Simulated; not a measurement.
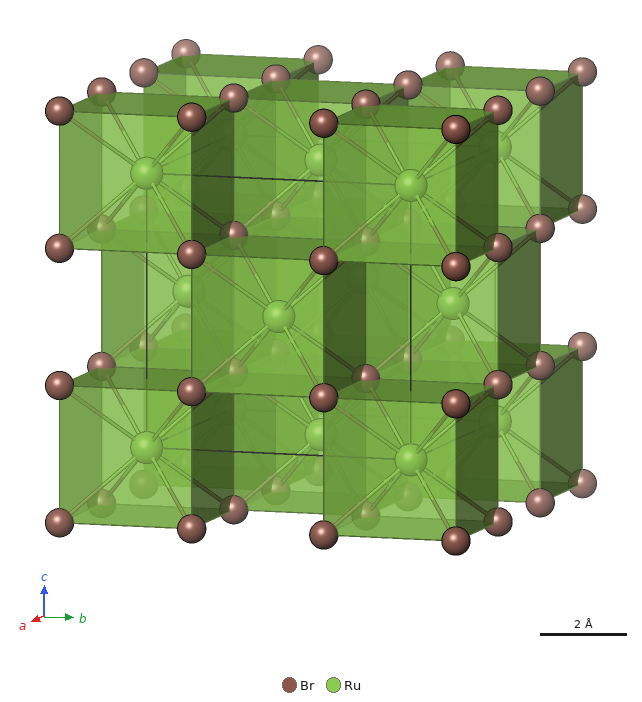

*The input geometry (polyhedral view of the cell 4 times as large as that of the calculation, set on its symmetry axes, seen slightly off an axis; polyhedra are completed across the faces of the cell).*

Run report: RuBr$_{2}$, single-point calculation

System: RuBr$_{2}$ (3 atoms in the cell).
Method: DFT, r2SCAN, plane waves, PAW, no spin polarisation.

The structure is a generated one, with these elements put on the sites of a known structure type; it need not be a known phase. Some settings of this run were made unusual or wrong on purpose.

## Input file
```yaml
crystal:
  lattice:
    - [0.0, 3.25405033, 3.25405033]
    - [3.25405033, 0.0, 3.25405033]
    - [3.25405033, 3.25405033, 0.0]
  atoms:
    - { symbol: Br, position: [0.25, 0.25, 0.25] }
    - { symbol: Br, position: [0.75, 0.75, 0.75] }
    - { symbol: Ru, position: [0.0, 0.0, 0.0] }
  symmetry: { tolerance: 0.0003 }
kpoints:
  mp_grid: { grid: [5, 5, 5], shift: [0, 0, 0] }
magnetization:
  spin_polarized: false
scf:
  occupations: { method: fixed }
  max_iter: 100
hamiltonian:
  pseudopotentials: { kind: paw }
  xc: r2scan
basis:
  ecutwfc: 500
output:
  forces: true
  stress: true
  eigenvalues: true
```

Command:
```bash
dft run input.yaml --threads 1 --pin off --max-ram 2560MiB --backend cpu --events-out ev --progress --plain --runs-dir out
```

## The program's output
```
Engine: dft, aarch64-unknown-linux-gnu
Pseudopotentials: kind: paw
Pseudopotential: Br, paw, valence charge 7, recommended cutoff 500 eV (meta_gga), Br.paw
Pseudopotential: Ru, paw, valence charge 16, recommended cutoff 500 eV (meta_gga), Ru.paw
Functional definition: r2SCAN
  parameter k0 = 0.174
  parameter k1 = 0.065
  parameter a1 = 4.9479
  exchange = r2scan_x(k0 = k0, k1 = k1, a1 = a1)
  correlation = r2scan_c
Crystal: 3 atoms, lattice volume = 68.913 Å³
Basis set: ecut = 500 eV, 1807 PW (Γ), exchange–correlation on 144×144×144 points (64 copies of the dense FFT grid, shifted against one another)
Bands: 19, of which v1, the nominal top of the filled ones, is band 15 counted from 1 (14 counted from 0)
Symmetry: 48 space group operations
Space group: Fm-3m (ITA 225), of the structure as read, at distance tolerance 1.2e-3 Å
k-points: 10 of 125
Non-local potential: Br, projectors of the file, l = 0: 2, l = 1: 2, l = 2: 2
Non-local potential: Ru, projectors of the file, l = 0: 3, l = 1: 2, l = 2: 2, l = 3: 1
PAW form: soft (Blöchl's): semilocal exchange-correlation on the pseudo side does not see the compensation charge
PAW frozen core: Br, regenerated for the run's functional (the file was generated under x = pbe(κ = 0.804, μ = 0.2195149727645171), c = pbe(β = 0.06672455060314922))
PAW frozen core: Ru, regenerated for the run's functional (the file was generated under x = pbe(κ = 0.804, μ = 0.2195149727645171), c = pbe(β = 0.06672455060314922))
PAW one-centre angular grid: Br, 302 points (default); XC on 160 Gauss nodes
PAW one-centre angular grid: Ru, 590 points (default); XC on 160 Gauss nodes
Initial density: superposition of atomic densities (neutral atoms: chi_scale 0, normalization atom), corrected by the library's trained network
Initial wavefunctions: pseudopotential atomic-orbital guess
Functional: x = r2scan, c = r2scan; τ floored in thin density (d = 2e-4 eV/Å³)
SCF iter   1: F=—  HF=-11474.903491 eV  |F-HF|=—  |Δ(HF+E_count)|=         —  Δρ=1.00e-2  dr2=3.09e-2  dr2_τ=5.20e-2  ethr=1.77e-3  ⟨swp⟩=4.7  Hψ=804  notcnv=0  defer=20
preconditioner: auto → none  [insulator: Δε(μ)=0.000 eV  Ē_g=10.154 eV  n_scr=14 (ndim 8)  ℏωp=21.0 eV  f_vac=0.051  ε∞_Penn≈5.3]
SCF iter   2: F=—  HF=-11474.933352 eV  |F-HF|=—  |Δ(HF+E_count)|=   2.99e-2  Δρ=7.54e-3  dr2=5.08e-2  dr2_τ=5.22e-3  ethr=1.03e-4  ⟨swp⟩=2.2  Hψ=400  notcnv=0  defer=20
SCF iter   3: F=—  HF=-11474.927704 eV  |F-HF|=—  |Δ(HF+E_count)|=   5.65e-3  Δρ=4.74e-3  dr2=1.21e-2  dr2_τ=7.07e-4  ethr=1.03e-4  ⟨swp⟩=3.0  Hψ=352  notcnv=0  defer=20
SCF iter   4: F=—  HF=-11474.927247 eV  |F-HF|=—  |Δ(HF+E_count)|=   4.57e-4  Δρ=1.33e-3  dr2=1.03e-3  dr2_τ=1.84e-5  ethr=4.03e-5  ⟨swp⟩=2.0  Hψ=282  notcnv=0  defer=20
SCF iter   5: F=—  HF=-11474.927191 eV  |F-HF|=—  |Δ(HF+E_count)|=   5.59e-5  Δρ=2.03e-4  dr2=2.87e-5  dr2_τ=8.23e-7  ethr=3.43e-6  ⟨swp⟩=2.0  Hψ=235  notcnv=0  defer=19
SCF iter   6: F=—  HF=-11474.927193 eV  |F-HF|=—  |Δ(HF+E_count)|=   1.63e-6  Δρ=2.76e-5  dr2=3.52e-7  dr2_τ=6.68e-8  ethr=9.56e-8  ⟨swp⟩=2.1  Hψ=337  notcnv=0
SCF iter   7: F=-11474.927193 eV  HF=-11474.927193 eV  |F-HF|=4.59e-8  |Δ(HF+E_count)|=   1.80e-7  Δρ=7.28e-6  dr2=5.29e-8  dr2_τ=6.69e-9  ethr=3.33e-10  ⟨swp⟩=7.1  Hψ=1040  notcnv=0
WARN: a fill by count may have filled part of one level: at k-index 0 the highest filled band, 9.823780 eV, and the lowest empty band, 9.823780 eV, stand 5.329e-15 eV apart, within the solve's uncertainty, 3.162e-4 eV. If they are one level, whatever splits it, however little, can move the result. A smearing (`scf.occupations.method` with a `width`) well over the split that the run's distortions make, where the deck can take one, can fill the level evenly. On an open shell (a free atom, a radical) an even fill, a smearing's or one that the run's symmetry operations hold, can lie tenths of an eV above a state that splits the level, and an energy difference taken against it is then off by as much. To look for that state on an open shell, re-run with `crystal.symmetry.detect: false`, without `crystal.symmetry.time_reversal: true` (on a non-collinear deck from a starting moment too), where the deck allows it, and compare the energies; that run can end on one of several states, or fail to converge. If the gap is true, a tighter SCF threshold (`scf.convergence.dr2_threshold`, or `saddle.dr2_threshold`, `phonons.dr2_threshold` by `fd` or `hamiltonian.hubbard.lr.dr2_threshold` where that key governs the SCF) lowers that uncertainty; where it stays it is the eigensolver's: a larger `scf.n_extra_bands` or, on support functions, `scf.eigensolver.kind: davidson` lowers it. See `scf.occupations.method`, Limitations, in the input reference
SCF 1 converged in 7 iterations: F = -11474.927193 eV  dr2 = 5.29e-8
  greatest PAW one-centre occupation: 0.999 electrons in one spin orbital (limit 2), on the Ru atom at site 2 (counted from 0), in its partial waves of l = 1
SCF converged after 7 iterations
Free energy (F): -11474.927193 eV
Harris-Foulkes:  -11474.927193 eV  (|F-HF|=4.59e-8)
Internal energy: -11474.927193 eV  (E = F + TS)
E sigma→0 (E₀):  -11474.927193 eV
Fermi energy:    9.823780 eV
--- Per-component energies (eV) ---
  E_band       = -271.793373
  E_kinetic    = 778.581277
  E_local      = -2628.894440  (includes V_loc(G=0)·N_el)
  E_nonlocal   = 489.439390
  E_hartree    = 900.426263
  E_xc         = -680.214683
  E_vxc        = -486.730422  (∫ρ·V_xc dr)
  E_paw        = -8022.492429  (= ΣΔE_a)
  E_vpaw       = -253.928945  (= ΣTr[D̂ρ^β])
  E_aug_tail   = 0.000083  (compensation charges beyond the density's cutoff)
  E_vtau       = 28.877154  (kinetic-family band-sum trace: ∫τ·v_τ [+ j·A + Jᵃ·Aᵃ] dr)
  E_ewald      = -2311.145311
  E_core_change = -0.627343  (= ΣΔE_core)
  E_smearing   = -0.000000  (= −TS)
  E_closure    = 0.000000  (closes the sum)
  Σ components = -11474.927193   (vs F -11474.927193, Δ=0.00e0)
--- Forces (eV/Å), atoms counted from 1 ---
  atom   1  Br    -0.00000000    -0.00000000     0.00000000
  atom   2  Br    -0.00000000    -0.00000000     0.00000000
  atom   3  Ru    -0.00000000     0.00000000     0.00000000
  max |Σ_I F_I| component: 3.76e-17 eV/Å
--- Stress (GPa, compression-positive) ---
       -4.690726       0.000000      -0.000000
        0.000000      -4.690726       0.000000
        0.000000       0.000000      -4.690726
  P = ⅓ Tr σ = -4.6907 GPa (-46.907 kbar)
--- Band table (eV; the first three rows and the last of 10) ---
  k-point 0: bands = ["-65.5538", "-34.8064", "-34.8064", "-34.8064", "-8.7938", "-6.6908", "2.8916", "2.8916", "2.8916", "6.2736", "6.2736", "6.2736", "7.3506", "7.3506", "9.8238", "9.8238", "9.8238", "11.7077", "13.7002"]
  k-point 1: bands = ["-65.5538", "-34.8073", "-34.8065", "-34.8065", "-8.5948", "-6.9228", "3.0906", "3.0906", "3.3372", "5.3332", "5.6209", "5.6209", "7.6538", "7.6538", "9.1281", "9.6588", "9.6588", "12.9229", "14.2117"]
  k-point 2: bands = ["-65.5538", "-34.8087", "-34.8067", "-34.8067", "-8.0892", "-7.4604", "3.5583", "3.5583", "3.9107", "4.4099", "4.8106", "4.8106", "7.5728", "7.5728", "8.3284", "9.6586", "9.6586", "14.2028", "15.3093"]
  k-point 9: bands = ["-65.5538", "-34.8085", "-34.8078", "-34.8071", "-7.8787", "-7.5688", "2.2970", "2.5849", "3.8868", "4.6564", "5.6524", "6.4914", "7.6453", "7.7933", "8.7272", "8.7413", "9.5824", "13.4642", "15.2803"]
```

## What the run reported

```csv
quantity,value
outcome,converged
space group (tolerance 0.01 Å),Fm-3m (225)
electrons treated,30
free energy,−11474.9272 eV
Fermi energy,9.824 eV
pressure,−4.69 GPa
largest force (length of the vector),under 0.001 eV/Å
hardware,"1 thread of Arm Neoverse V2, 24 GiB of memory available, shared host"
wall time,3.1 s
peak memory,0.49 GiB
```

## What went wrong

This input holds a deliberate fault: fixed occupations whatever the gap (`scf.occupations`). Fixed occupations are valid only where a gap stays open. The run converged all the same; its numbers are those of the faulty input and shouldn't be used. Notes on the run: filled and empty bands overlap.
